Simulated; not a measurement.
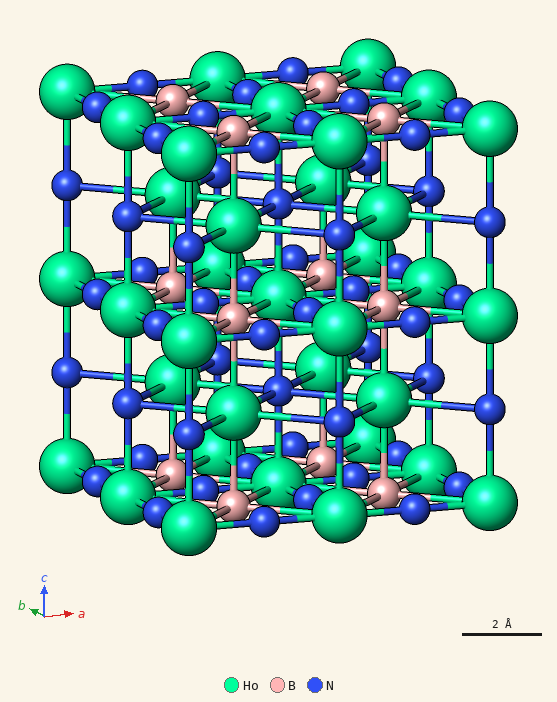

The starting structure (ball-and-stick view of the cell of the calculation, repeated 2 × 2 × 2, seen slightly off an axis). An atom can appear more than once, as a periodic image.

## Ho₂BN₃: geometry relaxation (part 1 of 2)

- system: Ho₂BN₃ (6 atoms in the cell)
- method: DFT PBE, scalar-relativistic, plane waves, PAW; 4f electrons in the core of a trivalent norm-conserving potential, no spin polarisation

The structure was made by a generator, so it may or may not be a known phase.

The input
```yaml
crystal:
  lattice:
    - [4.142773523, 0.0, 0.0]
    - [0.0, 4.142773523, 0.0]
    - [0.0, 0.0, 4.8799454342]
  atoms:
    - { symbol: Ho, position: [0.0, 0.0, 0.0] }
    - { symbol: Ho, position: [0.5, 0.5, 0.5] }
    - { symbol: B, position: [0.5, 0.5, 0.0] }
    - { symbol: "N", position: [0.0, 0.0, 0.5] }
    - { symbol: "N", position: [0.5, 0.0, 0.0] }
    - { symbol: "N", position: [0.0, 0.5, 0.0] }
basis:
  ecutwfc: 690
kpoints:
  mp_grid: { grid: [10, 10, 8] }
hamiltonian:
  xc: pbe
  pseudopotentials:
    kind: paw
    paw: { Ho: "pseudopotentials/pbe/nc/lanthanide_3plus/Ho.nc.paw" }
scf:
  occupations: { method: gaussian, width: 0.1 }
output:
  forces: true
  stress: true
  eigenvalues: true
  write_density: true
  write_potential: true
  elf: true
  volumetric_format: npy
relax:
  adjacent_minimum: "off"
  f_tol: 0.01
  max_steps: 80
  cell: { stress_tol: 0.05 }
```

Run as:
```bash
dft run input.yaml --threads 1 --pin off --max-ram 2560MiB --backend cpu --events-out ev --progress --plain --runs-dir out
```

Log
```
Ho: read from a norm-conserving record beside PAW files; such a site has no one-centre terms, and under a hybrid no exact exchange with its core (scaled_semilocal), whatever hamiltonian.pseudopotentials.frozen_core_exchange says
Engine: dft, aarch64-unknown-linux-gnu
Pseudopotentials: kind: paw
Pseudopotential: Ho, nc, valence charge 11, recommended cutoff 680.284656 eV (normal), [file]
Pseudopotential: B, paw, valence charge 3, recommended cutoff 420 eV (normal), B.paw
Pseudopotential: N, paw, valence charge 5, recommended cutoff 420 eV (normal), N.paw
Functional definition: PBE
  parameter kappa = 0.804
  parameter beta = 0.06672455060314922
  exchange = pbe_x(kappa = kappa, mu = beta*pi^2/3)
  correlation = pbe_c(beta = beta)
Crystal: 6 atoms, lattice volume = 83.752 Å³
Basis set: ecut = 690 eV, 3445 PW (Γ), exchange–correlation on 72×72×90 points (8 copies of the dense FFT grid, shifted against one another)
Bands: 26, of which v1, the nominal top of the filled ones, is band 20 counted from 1 (19 counted from 0)
Symmetry: 16 space group operations
Space group: P4/mmm (ITA 123), of the structure as read, at distance tolerance 4.4e-5 Å
k-points: 105 of 800
Non-local potential: Ho, projectors of the file, l = 0: 2, l = 1: 2, l = 2: 2, l = 3: 1
Non-local potential: B, projectors of the file, l = 0: 2, l = 1: 2, l = 2: 1
Non-local potential: N, projectors of the file, l = 0: 2, l = 1: 2, l = 2: 1
PAW form: soft (Blöchl's): semilocal exchange-correlation on the pseudo side does not see the compensation charge
PAW one-centre angular grid: B, 110 points (default); XC on 64 Gauss nodes
PAW one-centre angular grid: N, 110 points (default); XC on 64 Gauss nodes
Initial density: superposition of atomic densities (chi_scale 0.1, normalization cell, long waves kept (reshape's long-wave potential 0.01 eV rms))
Initial wavefunctions: pseudopotential atomic-orbital guess
Functional: x = pbe(κ = 0.804, μ = 0.2195149727645171), c = pbe(β = 0.06672455060314922)
SCF iter   1: F=—  HF=-3708.622064 eV  |F-HF|=—  |Δ(HF+E_count)|=         —  Δρ=6.67e-2  dr2=4.31e0  ethr=3.10e-3  ⟨swp⟩=5.7  Hψ=12439  notcnv=0
preconditioner: auto → Kerker (q_TF=auto, 2.412 Å⁻¹)  [metal: Δε(μ)=0.013 eV  Ē_g=14.322 eV  σ=0.100 eV  W_gap=0.07  n_scr=18 (ndim 8)  ℏωp=24.3 eV  f_vac=0.000  D(μ)=5.45/eV (n_scr^D=64)]
SCF iter   2: F=—  HF=-3708.061937 eV  |F-HF|=—  |Δ(HF+E_count)|=   5.60e-1  Δρ=3.09e-2  dr2=1.18e0  ethr=3.10e-3  ⟨swp⟩=2.0  Hψ=4075  notcnv=0  defer=46
SCF iter   3: F=—  HF=-3707.856413 eV  |F-HF|=—  |Δ(HF+E_count)|=   2.06e-1  Δρ=1.01e-2  dr2=7.87e-2  ethr=2.94e-3  ⟨swp⟩=2.4  Hψ=4581  notcnv=0  defer=53
SCF iter   4: F=—  HF=-3707.857224 eV  |F-HF|=—  |Δ(HF+E_count)|=   8.11e-4  Δρ=6.33e-3  dr2=4.36e-2  ethr=1.97e-4  ⟨swp⟩=2.6  Hψ=5558  notcnv=0  defer=103
SCF iter   5: F=—  HF=-3707.853999 eV  |F-HF|=—  |Δ(HF+E_count)|=   3.22e-3  Δρ=1.61e-3  dr2=1.82e-3  ethr=1.09e-4  ⟨swp⟩=1.4  Hψ=2763  notcnv=0  defer=103
SCF iter   6: F=—  HF=-3707.853999 eV  |F-HF|=—  |Δ(HF+E_count)|=   2.58e-8  Δρ=3.96e-4  dr2=2.25e-4  ethr=4.56e-6  ⟨swp⟩=2.1  Hψ=4162  notcnv=0  defer=102
SCF iter   7: F=—  HF=-3707.854027 eV  |F-HF|=—  |Δ(HF+E_count)|=   2.72e-5  Δρ=1.58e-4  dr2=1.95e-5  ethr=5.61e-7  ⟨swp⟩=2.1  Hψ=3500  notcnv=0  defer=102
SCF iter   8: F=—  HF=-3707.853953 eV  |F-HF|=—  |Δ(HF+E_count)|=   7.38e-5  Δρ=4.51e-5  dr2=1.81e-6  ethr=4.87e-8  ⟨swp⟩=2.4  Hψ=4438  notcnv=0  defer=104
SCF iter   9: F=—  HF=-3707.853953 eV  |F-HF|=—  |Δ(HF+E_count)|=   2.87e-7  Δρ=1.03e-5  dr2=1.10e-7  ethr=4.51e-9  ⟨swp⟩=2.4  Hψ=4244  notcnv=0  defer=104
SCF iter  10: F=-3707.853953 eV  HF=-3707.853953 eV  |F-HF|=3.85e-9  |Δ(HF+E_count)|=   2.41e-8  Δρ=3.13e-6  dr2=8.90e-9  ethr=2.50e-10  ⟨swp⟩=16.9  Hψ=22400  notcnv=0
SCF 1 converged in 10 iterations: F = -3707.853953 eV  dr2 = 8.90e-9
  greatest PAW one-centre occupation: 0.830 electrons in one spin orbital (limit 2), on the N atom at site 5 (counted from 0), in its partial waves of l = 0
relax step   1: F+E_penalty+E_count = -3707.85395312 eV  Δ(F+E_penalty+E_count) = +0.000e0 eV  max|allowed force component| = 3.392e-29 eV/Å  Δτ_max = 0.0000 Å  P = +1.382 GPa  Ω = 83.752 Å³  (10 SCF iters, dr2 threshold 1.00e-7 eV, accepted)
Crystal: 6 atoms, lattice volume = 85.040 Å³
Basis set: ecut = 690 eV, 3477 PW (Γ), exchange–correlation on 72×72×90 points (8 copies of the dense FFT grid, shifted against one another)
Initial density: handed on by an earlier stage of this run
Initial wavefunctions: those handed on with the density
iter 1 solved again at ethr=5.69e-6 eV; its pass at ethr=3.10e-3 eV (dr2=2.28e-3 eV) is discarded
SCF iter   1: F=—  HF=-3707.858614 eV  |F-HF|=—  |Δ(HF+E_count)|=         —  Δρ=1.57e-3  dr2=2.26e-3  ethr=5.69e-6  ⟨swp⟩=2.8  Hψ=17852  notcnv=0
preconditioner: auto → Kerker (q_TF=auto, 2.406 Å⁻¹)  [metal: Δε(μ)=0.002 eV  Ē_g=7.887 eV  σ=0.100 eV  W_gap=0.01  n_scr=18 (ndim 8)  ℏωp=19.7 eV  f_vac=0.000  D(μ)=6.38/eV (n_scr^D=80)]
SCF iter   2: F=—  HF=-3707.858337 eV  |F-HF|=—  |Δ(HF+E_count)|=   2.77e-4  Δρ=7.19e-4  dr2=5.75e-4  ethr=5.66e-6  ⟨swp⟩=1.0  Hψ=2732  notcnv=0
SCF iter   3: F=—  HF=-3707.858162 eV  |F-HF|=—  |Δ(HF+E_count)|=   1.75e-4  Δρ=2.08e-4  dr2=4.54e-5  ethr=1.44e-6  ⟨swp⟩=2.3  Hψ=3844  notcnv=0
SCF iter   4: F=—  HF=-3707.858165 eV  |F-HF|=—  |Δ(HF+E_count)|=   2.79e-6  Δρ=7.01e-5  dr2=6.47e-6  ethr=1.13e-7  ⟨swp⟩=2.6  Hψ=4937  notcnv=0
iter 5 did not close the SCF: its close was put off for the readings that it lacked (scf_convergence_deferred on its scf_iter line)
SCF iter   5: F=-3707.858166 eV  HF=-3707.858166 eV  |F-HF|=6.84e-8  |Δ(HF+E_count)|=   8.11e-7  Δρ=1.92e-5  dr2=5.74e-7  ethr=1.62e-8  ⟨swp⟩=2.1  Hψ=3937  notcnv=0
SCF iter   6: F=-3707.858166 eV  HF=-3707.858166 eV  |F-HF|=5.69e-9  |Δ(HF+E_count)|=   1.19e-7  Δρ=7.38e-6  dr2=7.82e-8  ethr=1.44e-9  ⟨swp⟩=9.7  Hψ=22927  notcnv=0
SCF 2 converged in 6 iterations: F = -3707.858166 eV  dr2 = 7.82e-8
relax step   2: F+E_penalty+E_count = -3707.85816578 eV  Δ(F+E_penalty+E_count) = -4.213e-3 eV  max|allowed force component| = 1.121e-29 eV/Å  Δτ_max = 0.0000 Å  P = -0.223 GPa  Ω = 85.040 Å³  energy of the carried Pulay correction = -7.635e-5 eV  (6 SCF iters, dr2 threshold 6.00e-7 eV, accepted)
Crystal: 6 atoms, lattice volume = 84.818 Å³
iter 1 solved again at ethr=4.98e-7 eV; its pass at ethr=3.10e-3 eV (dr2=1.99e-4 eV) is discarded
SCF iter   1: F=—  HF=-3707.858656 eV  |F-HF|=—  |Δ(HF+E_count)|=         —  Δρ=3.82e-4  dr2=2.16e-4  ethr=4.98e-7  ⟨swp⟩=3.4  Hψ=16541  notcnv=0
preconditioner: auto → Kerker (q_TF=auto, 2.407 Å⁻¹)  [metal: Δε(μ)=0.013 eV  Ē_g=13.818 eV  σ=0.100 eV  W_gap=0.07  n_scr=18 (ndim 8)  ℏωp=24.2 eV  f_vac=0.000  D(μ)=6.32/eV (n_scr^D=80)]
SCF iter   2: F=—  HF=-3707.858545 eV  |F-HF|=—  |Δ(HF+E_count)|=   1.11e-4  Δρ=1.85e-4  dr2=5.77e-5  ethr=4.98e-7  ⟨swp⟩=1.0  Hψ=2730  notcnv=0
SCF iter   3: F=—  HF=-3707.858532 eV  |F-HF|=—  |Δ(HF+E_count)|=   1.25e-5  Δρ=4.77e-5  dr2=3.22e-6  ethr=1.44e-7  ⟨swp⟩=2.3  Hψ=3984  notcnv=0
iter 4 did not close the SCF: its close was put off for the readings that it lacked (scf_convergence_deferred on its scf_iter line)
SCF iter   4: F=-3707.858532 eV  HF=-3707.858532 eV  |F-HF|=7.45e-8  |Δ(HF+E_count)|=   3.35e-7  Δρ=1.20e-5  dr2=2.70e-7  ethr=8.05e-9  ⟨swp⟩=2.4  Hψ=4462  notcnv=0
iter 5 did not close the SCF: its close was put off for the readings that it lacked (scf_convergence_deferred on its scf_iter line)
SCF iter   5: F=-3707.858532 eV  HF=-3707.858532 eV  |F-HF|=2.76e-9  |Δ(HF+E_count)|=   1.35e-8  Δρ=4.38e-6  dr2=1.77e-8  ethr=6.76e-10  ⟨swp⟩=2.2  Hψ=4273  notcnv=0
SCF iter   6: F=-3707.858532 eV  HF=-3707.858532 eV  |F-HF|=9.53e-10  |Δ(HF+E_count)|=   6.91e-9  Δρ=1.93e-6  dr2=2.83e-9  ethr=4.43e-11  ⟨swp⟩=7.8  Hψ=19932  notcnv=0
SCF 3 converged in 6 iterations: F = -3707.858532 eV  dr2 = 2.83e-9
relax step   3: F+E_penalty+E_count = -3707.85853216 eV  Δ(F+E_penalty+E_count) = -3.664e-4 eV  max|allowed force component| = 1.521e-28 eV/Å  Δτ_max = 0.0000 Å  P = +0.035 GPa  Ω = 84.818 Å³  energy of the carried Pulay correction = -6.321e-5 eV  (6 SCF iters, dr2 threshold 6.00e-7 eV, accepted)
Crystal: 6 atoms, lattice volume = 84.839 Å³
iter 1 solved again at ethr=6.08e-7 eV; its pass at ethr=3.10e-3 eV (dr2=2.43e-4 eV) is discarded
SCF iter   1: F=—  HF=-3707.858685 eV  |F-HF|=—  |Δ(HF+E_count)|=         —  Δρ=3.81e-4  dr2=2.49e-4  ethr=6.08e-7  ⟨swp⟩=2.8  Hψ=15887  notcnv=0
preconditioner: auto → Kerker (q_TF=auto, 2.407 Å⁻¹)  [metal: Δε(μ)=0.009 eV  Ē_g=13.814 eV  σ=0.100 eV  W_gap=0.05  n_scr=18 (ndim 8)  ℏωp=24.2 eV  f_vac=0.000  D(μ)=6.34/eV (n_scr^D=80)]
SCF iter   2: F=—  HF=-3707.858661 eV  |F-HF|=—  |Δ(HF+E_count)|=   2.36e-5  Δρ=1.38e-4  dr2=4.23e-5  ethr=6.08e-7  ⟨swp⟩=1.4  Hψ=2801  notcnv=0
SCF iter   3: F=—  HF=-3707.858578 eV  |F-HF|=—  |Δ(HF+E_count)|=   8.34e-5  Δρ=3.48e-5  dr2=2.89e-6  ethr=1.06e-7  ⟨swp⟩=1.7  Hψ=3055  notcnv=0
SCF iter   4: F=—  HF=-3707.858576 eV  |F-HF|=—  |Δ(HF+E_count)|=   2.48e-6  Δρ=1.29e-5  dr2=2.49e-7  ethr=7.22e-9  ⟨swp⟩=2.1  Hψ=4209  notcnv=0
iter 5 did not close the SCF: its close was put off for the readings that it lacked (scf_convergence_deferred on its scf_iter line)
SCF iter   5: F=-3707.858576 eV  HF=-3707.858576 eV  |F-HF|=1.24e-9  |Δ(HF+E_count)|=   1.08e-8  Δρ=4.21e-6  dr2=1.16e-8  ethr=6.21e-10  ⟨swp⟩=2.1  Hψ=4179  notcnv=0
SCF iter   6: F=-3707.858576 eV  HF=-3707.858576 eV  |F-HF|=2.29e-10  |Δ(HF+E_count)|=   3.24e-9  Δρ=1.60e-6  dr2=2.18e-9  ethr=2.90e-11  ⟨swp⟩=7.6  Hψ=19877  notcnv=0
SCF 4 converged in 6 iterations: F = -3707.858576 eV  dr2 = 2.18e-9
relax step   4: F+E_penalty+E_count = -3707.85857554 eV  Δ(F+E_penalty+E_count) = -4.338e-5 eV  max|allowed force component| = 1.334e-29 eV/Å  Δτ_max = 0.0000 Å  P = -0.002 GPa  Ω = 84.839 Å³  energy of the carried Pulay correction = -6.431e-5 eV  (6 SCF iters, dr2 threshold 2.39e-8 eV, accepted)
Initial wavefunctions: pseudopotential atomic-orbital guess (no wavefunctions were taken with the density)
iter 1 solved again at ethr=6.35e-8 eV; its pass at ethr=3.10e-3 eV (dr2=2.54e-5 eV) is discarded
SCF iter   1: F=—  HF=-3707.858724 eV  |F-HF|=—  |Δ(HF+E_count)|=         —  Δρ=1.20e-5  dr2=4.07e-8  ethr=6.35e-8  ⟨swp⟩=5.1  Hψ=22003  notcnv=0
preconditioner: auto → Kerker (q_TF=auto, 2.407 Å⁻¹)  [metal: Δε(μ)=0.012 eV  Ē_g=13.814 eV  σ=0.100 eV  W_gap=0.07  n_scr=18 (ndim 8)  ℏωp=24.2 eV  f_vac=0.000  D(μ)=6.33/eV (n_scr^D=80)]
SCF iter   2: F=—  HF=-3707.858646 eV  |F-HF|=—  |Δ(HF+E_count)|=   7.84e-5  Δρ=6.45e-6  dr2=1.27e-8  ethr=1.02e-10  ⟨swp⟩=3.5  Hψ=6673  notcnv=0
SCF iter   3: F=—  HF=-3707.858646 eV  |F-HF|=—  |Δ(HF+E_count)|=   4.64e-8  Δρ=3.95e-6  dr2=3.31e-9  ethr=3.18e-11  ⟨swp⟩=1.1  Hψ=2743  notcnv=0
SCF iter   4: F=—  HF=-3707.858646 eV  |F-HF|=—  |Δ(HF+E_count)|=   3.99e-8  Δρ=1.07e-6  dr2=8.48e-10  ethr=8.27e-12  ⟨swp⟩=2.6  Hψ=4838  notcnv=0
SCF iter   5: F=—  HF=-3707.858646 eV  |F-HF|=—  |Δ(HF+E_count)|=  3.14e-11  Δρ=4.38e-7  dr2=1.64e-10  ethr=2.12e-12  ⟨swp⟩=1.3  Hψ=2779  notcnv=0
SCF iter   6: F=-3707.858646 eV  HF=-3707.858646 eV  |F-HF|=1.14e-11  |Δ(HF+E_count)|=  1.82e-12  Δρ=1.21e-7  dr2=1.63e-11  ethr=1.00e-12  ⟨swp⟩=8.5  Hψ=16468  notcnv=0
SCF 5 converged in 6 iterations: F = -3707.858646 eV  dr2 = 1.63e-11
  greatest PAW one-centre occupation: 0.830 electrons in one spin orbital (limit 2), on the N atom at site 4 (counted from 0), in its partial waves of l = 0
relax step   5: F+E_penalty+E_count = -3707.85864613 eV  Δ(F+E_penalty+E_count) = -7.059e-5 eV  max|allowed force component| = 2.242e-29 eV/Å  Δτ_max = 0.0000 Å  P = +0.000 GPa  Ω = 84.839 Å³  stress off target by 4.42e-3 GPa  SCF on the basis re-selected at this cell (its energy is not comparable with the rows above)  (6 SCF iters)
```

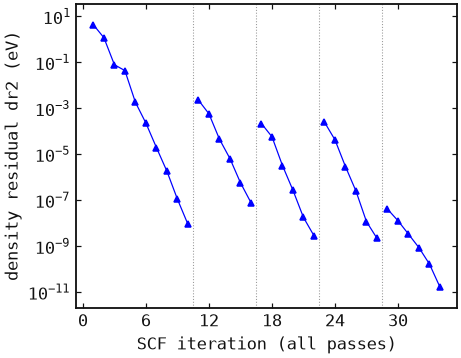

Convergence of the self-consistent field: density residual dr2 against the SCF iteration. The dotted lines part the SCF passes of the relaxation: geometry steps, rejected trials and re-solves on a re-selected basis. The 5 passes take 6 to 10 iterations each, 34 in all.

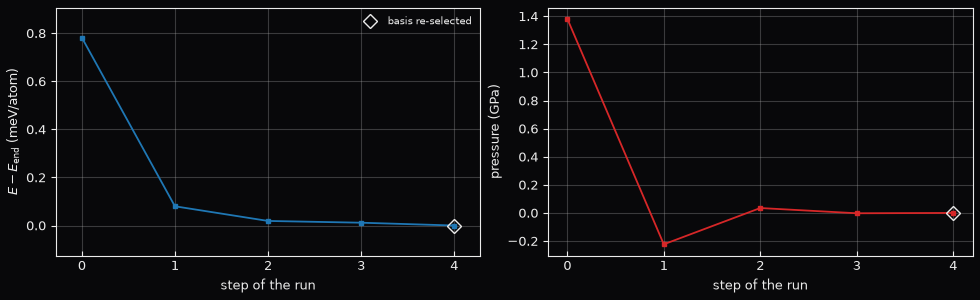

Progress of the relaxation, step by step (the first geometry is step 0 here and step 1 in the log).

Time and hardware: the PBE cell relaxation behind this (6 atoms in its input) took 5.8 min of wall time on one thread of Arm Neoverse N1, with a peak memory of 0.61 GiB. The host was shared with other jobs. The program was a development build.
